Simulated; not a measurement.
# Cu2H3: what a guessed cell relaxes into, part 2 of 3

Aim: relax a trial structure of Cu2H3 and see where it ends.

DFT PBE, scalar-relativistic, plane waves, PAW. The steps go on from the part before.

## 3. Rough relaxation on the coarse mesh

The input, input.yaml:

```yaml
crystal:
  lattice:
    - [-2.01926714, 2.01926714, 2.45062259]
    - [2.01926714, -2.01926714, 2.45062259]
    - [2.01926714, 2.01926714, -2.45062259]
  atoms:
    - { symbol: Cu, position: [0.72044361, 0.72044361, 0.0] }
    - { symbol: Cu, position: [0.27955639, 0.27955639, 0.0] }
    - { symbol: H, position: [0.0, 0.0, 0.0] }
    - { symbol: H, position: [0.25, 0.75, 0.5] }
    - { symbol: H, position: [0.75, 0.25, 0.5] }
basis:
  ecutwfc: 420
kpoints:
  mp_grid: { grid: [6, 6, 6] }
hamiltonian:
  xc: pbe
scf:
  occupations: { method: gaussian, width: 0.1 }
  lower_state_search: "off"
output:
  forces: true
  stress: true
  eigenvalues: true
relax:
  adjacent_minimum: "off"
  f_tol: 0.04
  max_steps: 70
  cell: { stress_tol: 0.4 }
```

Launch:

```
> dft run input.yaml --threads 1 --pin off --max-ram 2560MiB --backend cpu --events-out ev --progress --plain --runs-dir out
```

Standard output:

```text
Warning: RAYON_NUM_THREADS=1 ignored (pool sized by the plan → 1); use --threads N
Engine: dft, x86_64-unknown-linux-gnu
Pseudopotentials: kind: paw
Pseudopotential: Cu, paw, valence charge 19, recommended cutoff 420 eV (normal), Cu.paw
Pseudopotential: H, paw, valence charge 1, recommended cutoff 420 eV (normal), H.paw
Functional definition: PBE
  parameter kappa = 0.804
  parameter beta = 0.06672455060314922
  exchange = pbe_x(kappa = kappa, mu = beta*pi^2/3)
  correlation = pbe_c(beta = beta)
Crystal: 5 atoms, lattice volume = 39.969 Å³
Basis set: ecut = 420 eV, 781 PW (Γ), exchange–correlation on 54×54×54 points (8 copies of the dense FFT grid, shifted against one another)
Bands: 26, of which v1, the nominal top of the filled ones, is band 21 counted from 1 (20 counted from 0)
Symmetry: 16 space group operations
Space group: I4/mmm (ITA 139), of the structure as read, at distance tolerance 3.4e-5 Å
k-points: 30 of 216
Non-local potential: Cu, projectors of the file, l = 0: 3, l = 1: 2, l = 2: 3, l = 3: 1
Non-local potential: H, projectors of the file, l = 0: 2, l = 1: 1
PAW form: soft (Blöchl's): semilocal exchange-correlation on the pseudo side does not see the compensation charge
PAW one-centre angular grid: Cu, 590 points (default); XC on 64 Gauss nodes
PAW one-centre angular grid: H, 110 points (default); XC on 64 Gauss nodes
Initial density: superposition of atomic densities (neutral atoms: chi_scale 0, normalization atom), corrected by the library's trained network
Initial wavefunctions: pseudopotential atomic-orbital guess
Functional: x = pbe(κ = 0.804, μ = 0.2195149727645171), c = pbe(β = 0.06672455060314922)
SCF iter   1: F=—  HF=-13294.079056 eV  |F-HF|=—  |Δ(HF+E_count)|=         —  Δρ=1.23e-2  dr2=3.53e-2  ethr=1.77e-3  ⟨swp⟩=5.2  Hψ=2914  notcnv=0
preconditioner: auto → Kerker (q_TF=auto, 2.740 Å⁻¹)  [metal: Δε(μ)=0.112 eV  Ē_g=9.925 eV  σ=0.100 eV  W_gap=0.47  n_scr=14 (ndim 8)  ℏωp=29.4 eV  f_vac=0.000  D(μ)=2.03/eV (n_scr^D=14)]
SCF iter   2: F=—  HF=-13294.074198 eV  |F-HF|=—  |Δ(HF+E_count)|=   4.86e-3  Δρ=3.67e-3  dr2=4.56e-3  ethr=8.60e-5  ⟨swp⟩=2.5  Hψ=1365  notcnv=0
SCF iter   3: F=—  HF=-13294.073245 eV  |F-HF|=—  |Δ(HF+E_count)|=   9.53e-4  Δρ=2.52e-3  dr2=1.97e-3  ethr=1.11e-5  ⟨swp⟩=2.0  Hψ=1099  notcnv=0
SCF iter   4: F=—  HF=-13294.072885 eV  |F-HF|=—  |Δ(HF+E_count)|=   3.60e-4  Δρ=5.26e-4  dr2=9.43e-5  ethr=4.82e-6  ⟨swp⟩=2.2  Hψ=1087  notcnv=0
SCF iter   5: F=—  HF=-13294.072905 eV  |F-HF|=—  |Δ(HF+E_count)|=   2.03e-5  Δρ=1.39e-4  dr2=8.37e-6  ethr=2.30e-7  ⟨swp⟩=2.0  Hψ=1107  notcnv=0
SCF iter   6: F=—  HF=-13294.072908 eV  |F-HF|=—  |Δ(HF+E_count)|=   2.96e-6  Δρ=3.47e-5  dr2=3.92e-7  ethr=2.04e-8  ⟨swp⟩=2.1  Hψ=1084  notcnv=0
SCF iter   7: F=—  HF=-13294.072908 eV  |F-HF|=—  |Δ(HF+E_count)|=   3.34e-7  Δρ=1.67e-5  dr2=1.26e-7  ethr=2.44e-10  ⟨swp⟩=6.5  Hψ=3389  notcnv=0
SCF iter   8: F=-13294.072908 eV  HF=-13294.072908 eV  |F-HF|=7.50e-9  |Δ(HF+E_count)|=   2.08e-8  Δρ=4.36e-6  dr2=9.47e-9  ethr=2.44e-10  ⟨swp⟩=4.2  Hψ=2558  notcnv=0
SCF 1 converged in 8 iterations: F = -13294.072908 eV  dr2 = 9.47e-9
relax step   1: F+E_penalty+E_count = -13294.07290817 eV  Δ(F+E_penalty+E_count) = +0.000e0 eV  max|allowed force component| = 3.218e-1 eV/Å  Δτ_max = 0.0000 Å  P = +8.985 GPa  Ω = 39.969 Å³  (8 SCF iters, dr2 threshold 1.00e-7 eV, accepted)
Crystal: 5 atoms, lattice volume = 38.624 Å³
Basis set: ecut = 420 eV, 757 PW (Γ), exchange–correlation on 54×54×54 points (8 copies of the dense FFT grid, shifted against one another)
Initial density: handed on by an earlier stage of this run
Initial wavefunctions: those handed on with the density
iter 1 solved again at ethr=2.01e-4 eV; its pass at ethr=3.10e-3 eV (dr2=8.25e-2 eV) is discarded
SCF iter   1: F=—  HF=-13295.017502 eV  |F-HF|=—  |Δ(HF+E_count)|=         —  Δρ=1.73e-2  dr2=8.25e-2  ethr=2.01e-4  ⟨swp⟩=1.0  Hψ=4534  notcnv=0
preconditioner: auto → none  [insulator: Δε(μ)=0.118 eV  Ē_g=10.130 eV  σ=0.100 eV  W_gap=0.60  n_scr=14 (ndim 8)  ℏωp=29.9 eV  f_vac=0.000  D(μ)=1.81/eV (n_scr^D=14)  ε∞_Penn≈9.7]
SCF iter   2: F=—  HF=-13294.999077 eV  |F-HF|=—  |Δ(HF+E_count)|=   1.84e-2  Δρ=5.15e-3  dr2=6.96e-3  ethr=2.01e-4  ⟨swp⟩=2.1  Hψ=1146  notcnv=0
SCF iter   3: F=—  HF=-13294.997030 eV  |F-HF|=—  |Δ(HF+E_count)|=   2.05e-3  Δρ=2.42e-3  dr2=1.35e-3  ethr=1.70e-5  ⟨swp⟩=2.5  Hψ=1488  notcnv=0
SCF iter   4: F=—  HF=-13294.996777 eV  |F-HF|=—  |Δ(HF+E_count)|=   2.53e-4  Δρ=4.04e-4  dr2=2.56e-5  ethr=3.28e-6  ⟨swp⟩=2.0  Hψ=1042  notcnv=0
SCF iter   5: F=—  HF=-13294.996795 eV  |F-HF|=—  |Δ(HF+E_count)|=   1.74e-5  Δρ=1.09e-4  dr2=1.86e-6  ethr=6.23e-8  ⟨swp⟩=2.0  Hψ=1060  notcnv=0
SCF iter   6: F=-13294.996796 eV  HF=-13294.996796 eV  |F-HF|=4.37e-9  |Δ(HF+E_count)|=   1.79e-6  Δρ=1.04e-5  dr2=1.67e-8  ethr=1.22e-9  ⟨swp⟩=6.3  Hψ=3563  notcnv=0
SCF 2 converged in 6 iterations: F = -13294.996796 eV  dr2 = 1.67e-8
relax step   2: F+E_penalty+E_count = -13294.99679647 eV  Δ(F+E_penalty+E_count) = -9.239e-1 eV  max|allowed force component| = 1.123e-1 eV/Å  Δτ_max = 0.0055 Å  P = +5.558 GPa  Ω = 38.624 Å³  energy of the carried Pulay correction = +2.006e-3 eV  (6 SCF iters, dr2 threshold 5.00e-7 eV, accepted)
Crystal: 5 atoms, lattice volume = 37.999 Å³
Basis set: ecut = 420 eV, 733 PW (Γ), exchange–correlation on 54×54×54 points (8 copies of the dense FFT grid, shifted against one another)
iter 1 solved again at ethr=7.41e-5 eV; its pass at ethr=3.10e-3 eV (dr2=3.04e-2 eV) is discarded
SCF iter   1: F=—  HF=-13295.533434 eV  |F-HF|=—  |Δ(HF+E_count)|=         —  Δρ=1.08e-2  dr2=3.05e-2  ethr=7.41e-5  ⟨swp⟩=2.0  Hψ=4655  notcnv=0
preconditioner: auto → Kerker (q_TF=auto, 2.763 Å⁻¹)  [metal: Δε(μ)=0.061 eV  Ē_g=10.338 eV  σ=0.100 eV  W_gap=0.33  n_scr=14 (ndim 8)  ℏωp=30.1 eV  f_vac=0.000  D(μ)=1.42/eV (n_scr^D=14)]
SCF iter   2: F=—  HF=-13295.527319 eV  |F-HF|=—  |Δ(HF+E_count)|=   6.12e-3  Δρ=5.88e-3  dr2=1.07e-2  ethr=7.41e-5  ⟨swp⟩=1.3  Hψ=900  notcnv=0
SCF iter   3: F=—  HF=-13295.524709 eV  |F-HF|=—  |Δ(HF+E_count)|=   2.61e-3  Δρ=3.22e-3  dr2=2.81e-3  ethr=2.61e-5  ⟨swp⟩=2.0  Hψ=1165  notcnv=0
SCF iter   4: F=—  HF=-13295.523830 eV  |F-HF|=—  |Δ(HF+E_count)|=   8.79e-4  Δρ=4.95e-4  dr2=6.50e-5  ethr=6.86e-6  ⟨swp⟩=2.0  Hψ=1104  notcnv=0
SCF iter   5: F=—  HF=-13295.523833 eV  |F-HF|=—  |Δ(HF+E_count)|=   2.78e-6  Δρ=2.83e-4  dr2=2.15e-5  ethr=1.59e-7  ⟨swp⟩=2.0  Hψ=1343  notcnv=0
SCF iter   6: F=—  HF=-13295.523831 eV  |F-HF|=—  |Δ(HF+E_count)|=   1.32e-6  Δρ=4.35e-5  dr2=7.64e-7  ethr=5.25e-8  ⟨swp⟩=2.4  Hψ=1164  notcnv=0
SCF iter   7: F=-13295.523832 eV  HF=-13295.523832 eV  |F-HF|=1.21e-7  |Δ(HF+E_count)|=   3.59e-7  Δρ=2.93e-5  dr2=2.07e-7  ethr=1.22e-9  ⟨swp⟩=6.6  Hψ=3528  notcnv=0
SCF 3 converged in 7 iterations: F = -13295.523832 eV  dr2 = 2.07e-7
relax step   3: F+E_penalty+E_count = -13295.52383171 eV  Δ(F+E_penalty+E_count) = -5.270e-1 eV  max|allowed force component| = 1.152e-1 eV/Å  Δτ_max = 0.0064 Å  P = +3.817 GPa  Ω = 37.999 Å³  energy of the carried Pulay correction = +2.962e-3 eV  (7 SCF iters, dr2 threshold 5.00e-7 eV, accepted)
[... from here on, the SCF cycles and remarks between the steps are left out ...]
relax step   4: F+E_penalty+E_count = -13295.80972603 eV  Δ(F+E_penalty+E_count) = -2.859e-1 eV  max|allowed force component| = 1.772e-1 eV/Å  Δτ_max = 0.0160 Å  P = +3.656 GPa  Ω = 37.700 Å³  energy of the carried Pulay correction = +3.425e-3 eV  (8 SCF iters, dr2 threshold 5.00e-7 eV, accepted)
relax step   5: F+E_penalty+E_count = -13295.93069111 eV  Δ(F+E_penalty+E_count) = -1.210e-1 eV  max|allowed force component| = 2.136e-2 eV/Å  Δτ_max = 0.0482 Å  P = +1.637 GPa  Ω = 38.788 Å³  energy of the carried Pulay correction = +1.757e-3 eV  (8 SCF iters, dr2 threshold 5.00e-7 eV, accepted)
relax step   6: F+E_penalty+E_count = -13295.97446549 eV  Δ(F+E_penalty+E_count) = -4.377e-2 eV  max|allowed force component| = 1.636e-1 eV/Å  Δτ_max = 0.0331 Å  P = -1.008 GPa  Ω = 39.768 Å³  energy of the carried Pulay correction = +2.954e-4 eV  (7 SCF iters, dr2 threshold 5.00e-7 eV, accepted)
relax step   7: F+E_penalty+E_count = -13295.97676888 eV  Δ(F+E_penalty+E_count) = -2.303e-3 eV  max|allowed force component| = 9.989e-2 eV/Å  Δτ_max = 0.0055 Å  P = -0.108 GPa  Ω = 39.557 Å³  energy of the carried Pulay correction = +6.077e-4 eV  (6 SCF iters, dr2 threshold 5.00e-7 eV, accepted)
relax step   8: F+E_penalty+E_count = -13295.97779101 eV  Δ(F+E_penalty+E_count) = -1.022e-3 eV  max|allowed force component| = 1.592e-2 eV/Å  Δτ_max = 0.0071 Å  P = +0.104 GPa  Ω = 39.602 Å³  energy of the carried Pulay correction = +5.403e-4 eV  (6 SCF iters, dr2 threshold 5.00e-7 eV, accepted)
relax step   9: F+E_penalty+E_count = -13296.09595863 eV  Δ(F+E_penalty+E_count) = -1.182e-1 eV  max|allowed force component| = 1.123e-2 eV/Å  Δτ_max = 0.0000 Å  P = +4.178 GPa  Ω = 39.602 Å³  stress off target by 1.15e1 GPa  SCF on the basis re-selected at this cell (its energy is not comparable with the rows above)  (9 SCF iters)
relax step  10: F+E_penalty+E_count = -13296.19746824 eV  Δ(F+E_penalty+E_count) = -1.015e-1 eV  max|allowed force component| = 1.320e-2 eV/Å  Δτ_max = 0.0464 Å  P = +4.309 GPa  Ω = 40.739 Å³  energy of the carried Pulay correction = -1.116e-3 eV  (7 SCF iters, dr2 threshold 5.00e-7 eV, accepted)
relax step  11: F+E_penalty+E_count = -13296.28658039 eV  Δ(F+E_penalty+E_count) = -8.911e-2 eV  max|allowed force component| = 5.627e-2 eV/Å  Δτ_max = 0.0380 Å  P = +2.837 GPa  Ω = 42.370 Å³  energy of the carried Pulay correction = -2.929e-3 eV  (8 SCF iters, dr2 threshold 5.00e-7 eV, accepted)
relax step  12: F+E_penalty+E_count = -13296.37626443 eV  Δ(F+E_penalty+E_count) = -8.968e-2 eV  max|allowed force component| = 6.600e-2 eV/Å  Δτ_max = 0.0404 Å  P = +2.076 GPa  Ω = 43.643 Å³  energy of the carried Pulay correction = -4.123e-3 eV  (6 SCF iters, dr2 threshold 5.00e-7 eV, accepted)
relax step  13: F+E_penalty+E_count = -13296.45683052 eV  Δ(F+E_penalty+E_count) = -8.057e-2 eV  max|allowed force component| = 4.372e-4 eV/Å  Δτ_max = 0.0418 Å  P = +1.636 GPa  Ω = 44.497 Å³  energy of the carried Pulay correction = -4.641e-3 eV  (6 SCF iters, dr2 threshold 5.00e-7 eV, accepted)
relax step  14: F+E_penalty+E_count = -13296.49745580 eV  Δ(F+E_penalty+E_count) = -4.063e-2 eV  max|allowed force component| = 6.753e-3 eV/Å  Δτ_max = 0.0324 Å  P = +0.439 GPa  Ω = 45.228 Å³  energy of the carried Pulay correction = -4.971e-3 eV  (7 SCF iters, dr2 threshold 5.00e-7 eV, accepted)
relax step  15: F+E_penalty+E_count = -13296.49954967 eV  Δ(F+E_penalty+E_count) = -2.094e-3 eV  max|allowed force component| = 1.602e-3 eV/Å  Δτ_max = 0.0081 Å  P = -0.030 GPa  Ω = 45.417 Å³  energy of the carried Pulay correction = -5.037e-3 eV  (6 SCF iters, dr2 threshold 5.00e-7 eV, accepted)
relax step  16: F+E_penalty+E_count = -13296.58013727 eV  Δ(F+E_penalty+E_count) = -8.059e-2 eV  max|allowed force component| = 2.293e-2 eV/Å  Δτ_max = 0.0000 Å  P = +2.613 GPa  Ω = 45.417 Å³  stress off target by 6.82e0 GPa  SCF on the basis re-selected at this cell (its energy is not comparable with the rows above)  (7 SCF iters)
relax step  17: F+E_penalty+E_count = -13296.62466230 eV  Δ(F+E_penalty+E_count) = -4.453e-2 eV  max|allowed force component| = 7.952e-3 eV/Å  Δτ_max = 0.0230 Å  P = +1.733 GPa  Ω = 46.345 Å³  energy of the carried Pulay correction = -9.524e-4 eV  (6 SCF iters, dr2 threshold 5.00e-7 eV, accepted)
relax step  18: F+E_penalty+E_count = -13296.65161569 eV  Δ(F+E_penalty+E_count) = -2.695e-2 eV  max|allowed force component| = 3.760e-2 eV/Å  Δτ_max = 0.0245 Å  P = +0.520 GPa  Ω = 47.445 Å³  energy of the carried Pulay correction = -2.284e-3 eV  (7 SCF iters, dr2 threshold 5.00e-7 eV, accepted)
relax step  19: F+E_penalty+E_count = -13296.65693833 eV  Δ(F+E_penalty+E_count) = -5.323e-3 eV  max|allowed force component| = 2.774e-2 eV/Å  Δτ_max = 0.0204 Å  P = +0.114 GPa  Ω = 48.003 Å³  energy of the carried Pulay correction = -2.880e-3 eV  (6 SCF iters, dr2 threshold 5.00e-7 eV, accepted)
Basis set: ecut = 420 eV, 925 PW (Γ), exchange–correlation on 64×64×64 points (8 copies of the dense FFT grid, shifted against one another)
iter 1 solved again at ethr=1.34e-7 eV; its pass at ethr=3.10e-3 eV (dr2=5.48e-5 eV) is discarded
SCF iter   1: F=—  HF=-13296.642679 eV  |F-HF|=—  |Δ(HF+E_count)|=         —  Δρ=1.68e-3  dr2=4.87e-5  ethr=1.34e-7  ⟨swp⟩=3.0  Hψ=5044  notcnv=0
preconditioner: auto → none  [insulator: Δε(μ)=0.156 eV  Ē_g=9.924 eV  σ=0.100 eV  W_gap=0.54  n_scr=14 (ndim 8)  ℏωp=26.8 eV  f_vac=0.194  D(μ)=0.43/eV (n_scr^D=0)  ε∞_Penn≈8.3]
SCF iter   2: F=—  HF=-13296.656368 eV  |F-HF|=—  |Δ(HF+E_count)|=   1.37e-2  Δρ=1.03e-3  dr2=1.06e-4  ethr=1.19e-7  ⟨swp⟩=2.8  Hψ=1554  notcnv=0
SCF iter   3: F=—  HF=-13296.659201 eV  |F-HF|=—  |Δ(HF+E_count)|=   2.83e-3  Δρ=6.08e-4  dr2=1.65e-5  ethr=1.19e-7  ⟨swp⟩=2.6  Hψ=1364  notcnv=0
SCF iter   4: F=—  HF=-13296.661359 eV  |F-HF|=—  |Δ(HF+E_count)|=   2.16e-3  Δρ=2.70e-4  dr2=2.01e-6  ethr=4.02e-8  ⟨swp⟩=2.0  Hψ=1137  notcnv=0
SCF iter   5: F=—  HF=-13296.661915 eV  |F-HF|=—  |Δ(HF+E_count)|=   5.56e-4  Δρ=7.65e-5  dr2=2.97e-7  ethr=4.91e-9  ⟨swp⟩=2.0  Hψ=1147  notcnv=0
SCF iter   6: F=—  HF=-13296.661959 eV  |F-HF|=—  |Δ(HF+E_count)|=   4.42e-5  Δρ=1.51e-5  dr2=3.27e-8  ethr=7.25e-10  ⟨swp⟩=2.0  Hψ=1147  notcnv=0
SCF iter   7: F=-13296.661960 eV  HF=-13296.661960 eV  |F-HF|=2.00e-8  |Δ(HF+E_count)|=   1.30e-6  Δρ=1.54e-6  dr2=2.54e-10  ethr=7.80e-12  ⟨swp⟩=3.0  Hψ=3086  notcnv=0
SCF 20 converged in 7 iterations: F = -13296.661960 eV  dr2 = 2.54e-10
relax step  20: F+E_penalty+E_count = -13296.66196031 eV  Δ(F+E_penalty+E_count) = -5.022e-3 eV  max|allowed force component| = 2.806e-2 eV/Å  Δτ_max = 0.0000 Å  P = +0.176 GPa  Ω = 48.003 Å³  stress off target by 1.97e-1 GPa  SCF on the basis re-selected at this cell (its energy is not comparable with the rows above)  (7 SCF iters)
basis re-selected at this cell: Δ(F+E_penalty+E_count) = -5.022e-3 eV, ΔP = +0.062 GPa vs the last step (what re-selecting the basis moved, of the pressure what is left beyond the Pulay correction that the steps carried, after the strain that the cell walked since its last selection, with what the two solves' SCF thresholds leave and, on support functions, any second-order correction that the steps lacked; it is no measure of the basis error at this ecutwfc). The dense FFT grid was sized anew with the basis: this SCF ran on 32×32×32 points, the steps before it on 30×30×30, so part of this shift can come from that change (see relax.cell in the input reference). This SCF's stress stands 1.97e-1 GPa from its target on what of the cell is left free (relax.cell.stress_tol is 4.00e-1 GPa) and its largest allowed force component is 2.81e-2 eV/Å (relax.f_tol is 4.00e-2 eV/Å): within both
SCF converged after 7 iterations
Free energy (F): -13296.661960 eV
Harris-Foulkes:  -13296.661960 eV  (|F-HF|=2.00e-8)
Internal energy: -13296.659783 eV  (E = F + TS)
E sigma→0 (E₀):  -13296.660872 eV
Entropy (-TS):   -0.002177 eV (-0.435 meV/atom)
Fermi energy:    6.767390 eV
--- Per-component energies (eV) ---
  E_band       = -1088.614063
  E_kinetic    = 637.919397
  E_local      = -11251.116598  (includes V_loc(G=0)·N_el)
  E_nonlocal   = 786.047794
  E_hartree    = 4955.166402
  E_xc         = -204.645892
  E_vxc        = -264.082968  (∫ρ·V_xc dr)
  E_paw        = -3328.458558  (= ΣΔE_a)
  E_vpaw       = -907.712495  (= ΣTr[D̂ρ^β])
  E_aug_tail   = -0.003001  (compensation charges beyond the density's cutoff)
  E_ewald      = -4891.569328
  E_smearing   = -0.002177  (= −TS)
  E_closure    = -0.000000  (closes the sum)
  Σ components = -13296.661960   (vs F -13296.661960, Δ=0.00e0)
--- Forces (eV/Å), atoms counted from 1 ---
  atom   1  Cu    -0.00000000    -0.00000000    -0.02805994
  atom   2  Cu     0.00000000     0.00000000     0.02805994
  atom   3  H      0.00000000     0.00000000    -0.00000000
  atom   4  H     -0.00000000    -0.00000000     0.00000000
  atom   5  H      0.00000000    -0.00000000     0.00000000
  max |Σ_I F_I| component: 6.95e-18 eV/Å
--- Stress (GPa, compression-positive) ---
        0.197497       0.000000      -0.000000
        0.000000       0.197497       0.000000
        0.000000      -0.000000       0.134341
  P = ⅓ Tr σ = 0.1764 GPa (1.764 kbar)
--- Band table (eV; the first three rows and the last of 30) ---
  k-point 0: bands = ["-105.6444", "-105.6360", "-63.0716", "-63.0716", "-63.0298", "-63.0298", "-62.9472", "-62.9417", "-2.7332", "0.7409", "1.9228", "3.5082", "4.1242", "4.2591", "4.2591", "4.3726", "4.3726", "4.6663", "5.1685", "8.0892", "10.3780", "10.6575", "12.7601", "12.7601", "15.5817", "17.5508"]
  k-point 1: bands = ["-105.6433", "-105.6370", "-63.0733", "-63.0607", "-63.0426", "-63.0289", "-62.9462", "-62.9416", "-2.0821", "0.8723", "2.0287", "3.4639", "3.8366", "4.1074", "4.3829", "4.4183", "4.4690", "4.6518", "5.0633", "7.8167", "8.2634", "11.0804", "11.1753", "14.5240", "15.5573", "16.1095"]
  k-point 2: bands = ["-105.6412", "-105.6390", "-63.0765", "-63.0667", "-63.0380", "-63.0270", "-62.9454", "-62.9422", "-0.3048", "1.2198", "2.2230", "3.4464", "3.5090", "3.9341", "4.2847", "4.3835", "4.4816", "4.6870", "4.7634", "6.0947", "6.9236", "9.7996", "12.1572", "13.3719", "13.7526", "14.8378"]
  k-point 29: bands = ["-105.6443", "-105.6360", "-63.0717", "-63.0717", "-63.0297", "-63.0297", "-62.9449", "-62.9441", "-2.2293", "0.6956", "1.7522", "3.5191", "4.1191", "4.3046", "4.3046", "4.4104", "4.4104", "4.6926", "4.7343", "5.1596", "10.5891", "11.8545", "11.8545", "13.9123", "18.3047", "19.9710"]
--- Relaxed structure (17 steps of the walk, 17 accepted, 3 SCFs on fresh bases) ---
  F+E_penalty+E_count = -13296.66196031 eV   max|allowed force component| = 2.806e-2 eV/Å   (the final SCF, on the basis selected at the relaxed cell)
  cell:  # Å, volume = 48.0030 Å³
    - [-1.7242882301277445, 1.7242882301277445, 4.036351760401348]
    - [1.7242882301277445, -1.7242882301277445, 4.036351760401348]
    - [1.7242882301277445, 1.7242882301277445, -4.036351760401348]
  atoms:
    - { symbol: Cu, position: [0.8014197814915538, 0.8014197814915538, -1.5500729241078675e-34] }
    - { symbol: Cu, position: [0.19858021850844637, 0.19858021850844637, -8.223128994848971e-35] }
    - { symbol: H, position: [-1.4157410309164003e-19, -1.4157410309164006e-19, -3.064380210103612e-35] }
    - { symbol: H, position: [0.25, 0.75, 0.5] }
    - { symbol: H, position: [0.75, 0.25, 0.5] }
```

Wall time 92 s (1 thread of Intel Xeon at 2.50GHz (Skylake/Cascade Lake), shared host); peak memory 0.38 GiB.

The steps of the relaxation:

| step | energy from step 1 (eV/cell) | largest force component (eV/Å) | pressure (GPa) | volume (Å³) |
| --- | --- | --- | --- | --- |
| 1 | 0.0000 | 0.3218 | 8.99 | 39.97 |
| 2 | -0.9239 | 0.1123 | 5.56 | 38.62 |
| 3 | -1.4509 | 0.1152 | 3.82 | 38.00 |
| 4 | -1.7368 | 0.1772 | 3.66 | 37.70 |
| 5 | -1.8578 | 0.0214 | 1.64 | 38.79 |
| 6 | -1.9016 | 0.1636 | -1.01 | 39.77 |
| 7 | -1.9039 | 0.0999 | -0.11 | 39.56 |
| 8 | -1.9049 | 0.0159 | 0.10 | 39.60 |
| 9 | -2.0231 | 0.0112 | 4.18 | 39.60 |
| 10 | -2.1246 | 0.0132 | 4.31 | 40.74 |
| 11 | -2.2137 | 0.0563 | 2.84 | 42.37 |
| 12 | -2.3034 | 0.0660 | 2.08 | 43.64 |
| 13 | -2.3839 | 0.0004 | 1.64 | 44.50 |
| 14 | -2.4245 | 0.0068 | 0.44 | 45.23 |
| 15 | -2.4266 | 0.0016 | -0.03 | 45.42 |
| 16 | -2.5072 | 0.0229 | 2.61 | 45.42 |
| 17 | -2.5518 | 0.0080 | 1.73 | 46.34 |
| 18 | -2.5787 | 0.0376 | 0.52 | 47.44 |
| 19 | -2.5840 | 0.0277 | 0.11 | 48.00 |
| 20 | -2.5891 | 0.0281 | 0.18 | 48.00 |

Step 1 is the start. Steps 9, 16, 20 each repeat the geometry before them on a plane-wave basis chosen anew, so the energy can jump there without any move.

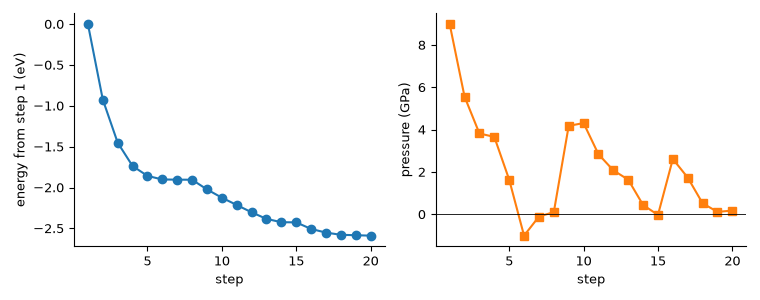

Energy and pressure along the relaxation.

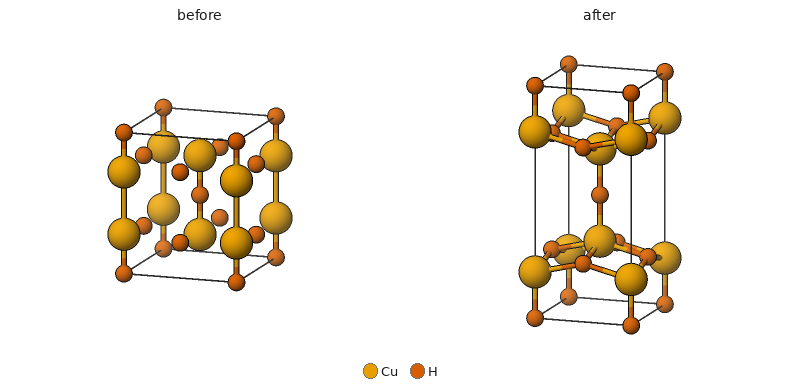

The structure before (left) and after (right) the relaxation, drawn at the same scale.

Lengths and angles in the start's conventional setting:

|  | before | after | change |
| --- | --- | --- | --- |
| a (Å) | 4.039 | 3.449 | -14.6 % |
| b (Å) | 4.039 | 3.449 | -14.6 % |
| c (Å) | 4.901 | 8.073 | +64.7 % |
| volume (Å³/atom) | 7.99 | 9.60 | +20.1 % |
| shortest distance (Å) | 1.370 | 1.603 | +17.0 % |
| space group (0.01 Å) | I4/mmm | I4/mmm | same |

Forces and stress were held to the start's 16 operations: a distortion of lower symmetry was not tested.

(Continued in part 3 of 3.)
